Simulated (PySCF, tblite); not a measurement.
# C5H10AsNO: infrared bands, NMR shifts, spin-spin couplings, electronic excitations and core binding energies in gas and solvents, part 4 of 4

tblite 0.8.0 and PySCF 2.14.0. Atoms count from 0. The steps go on from the part before.

## (14) Comparing the runs: electronic excitations

Excitations and ground-state properties, with basis size and wall time:

```tsv
run	lowest singlet (eV)	brightest (eV)	f	gap (eV)	α (Å³)	μ (D)	functions	time
CAM-B3LYP/def2-SVPD	5.64	6.00	0.089	9.20	14.70	3.32	261	13 min
CAM-B3LYP/def2-SVPD in acetonitrile	5.86	6.02	0.119	9.26	21.07	4.84	261	2 min
```

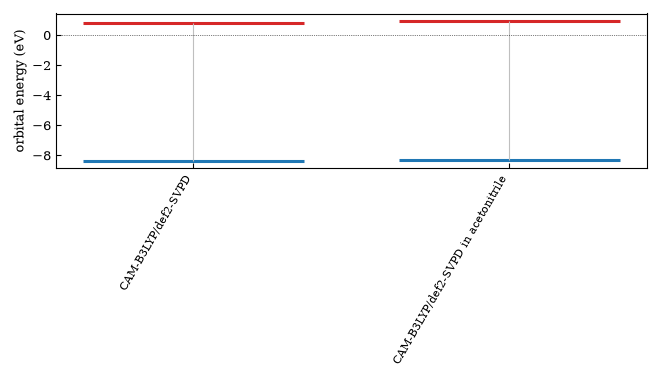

HOMO (blue) and LUMO (red) run by run.

## (15) Outcome

What follows sums up all 4 parts.

```
                                            quantity                                                           value
           strongest single infrared mode (GFN2-xTB)                                           1805 cm⁻¹, 869 km/mol
                        zero-point energy (GFN2-xTB)                                                   89.1 kcal/mol
                                         point group                                                              C1
                rotational constants (main isotopes)                                            2.14, 1.17, 0.87 GHz
              ¹³C shifts against TMS (PBE0/pcSseg-1)                               175.4, 40.2, 37.4, 33.2, 27.6 ppm
               ¹H shifts against TMS (PBE0/pcSseg-1)  4.44, 4.31, 3.48, 2.52, 2.31, 2.30, 1.89, 1.75, 1.48, 1.42 ppm
              ¹⁵N shifts against NH3 (PBE0/pcSseg-1)                                                       114.2 ppm
              ¹⁷O shifts against H2O (PBE0/pcSseg-1)                                                       415.4 ppm
            ⁷⁵As shifts against AsH3 (PBE0/pcSseg-1)                                                         514 ppm
largest coupling of the table (B3LYP/pcSseg-1+pcJ-1)                                        ¹J(C,H) C6–H15, 144.3 Hz
                lowest singlet (CAM-B3LYP/def2-SVPD)                                     5.64 eV (220 nm), f = 0.001
            brightest single state of those computed                                     state 2, 6.00 eV, f = 0.089
                                      lowest triplet                                                         5.00 eV
                   vertical ionisation energy (ΔSCF)                                                         9.17 eV
                    C1s binding energies, SCAN/pcX-2        C1 293.51, C5 290.61, C3 290.45, C4 290.42, C6 290.30 eV
                    N1s binding energies, SCAN/pcX-2                                                    N0 405.81 eV
                    O1s binding energies, SCAN/pcX-2                                                    O2 536.67 eV
       range of the shift of O2 (PBE0/pcSseg-1 runs)                                              377.7 to 415.4 ppm
                         range of the lowest singlet                                                 5.64 to 5.86 eV
```

**Reading.** Relaxing lowered the energy by 0.467 eV in 79 steps; the close pair that moved most is N0–C1, from 1.438 to 1.351 Å (GFN2-xTB). All 48 modes are real, so the xTB geometry is a minimum. The strongest single mode, at 1805 cm⁻¹, moves mainly H17. GFN2-xTB is a fitted tight-binding method: band positions and strengths are rough. Its intensities can rank the bands wrongly. Couplings across rotatable bonds belong to this one conformer; where others are populated, the observed values are averages. The lowest singlet, at 5.64 eV, is HOMO−1→LUMO 0.31, HOMO−1→LUMO+2 0.28 and is dark; of the 10 states computed, the strongest absorption comes from state 2 at 6.00 eV (the last state computed is bright too, and its partners may lie past the list). The lowest triplet lies 0.63 eV below the lowest singlet (triplets in Tamm-Dancoff, singlets in full TDDFT). The C1s levels kept as sound span 3.21 eV, from C6 (sp3 CH2 bonded to As) up to C1 (amide carbonyl carbon). At one level, PBE0/pcSseg-1: In ppm, O2 moves most: its shift spreads over 37.7 ppm, from 377.7 (PBE0/pcSseg-1 in acetonitrile) to 415.4 (PBE0/pcSseg-1). The continuum holds electrostatics alone: no hydrogen bonds to the solvent, and the gas-phase geometry is kept. The lowest singlet runs from 5.64 eV (CAM-B3LYP/def2-SVPD) to 5.86 eV (CAM-B3LYP/def2-SVPD in acetonitrile), while the orbital gap spans 9.20 to 9.26 eV. The lowest state need not be the same one in every run. The runs solved for a few states only, so the brightest column depends on that window. Spin-orbit coupling is left out, which matters for shieldings and couplings at and beside the heavy atoms.

Cost: timed runs behind this (inputs of 18 atoms), wall time on one thread of Arm Neoverse N1. Among them: PBE0/pcSseg-1 NMR shielding in PySCF (3 runs), 56 to 61 s each; CAM-B3LYP/pcSseg-1 NMR shielding in PySCF, 79 s; TDDFT CAM-B3LYP/def2-SVPD in PySCF (2 runs), 2 to 13 min each. The hosts were shared with other jobs, which can slow a run.
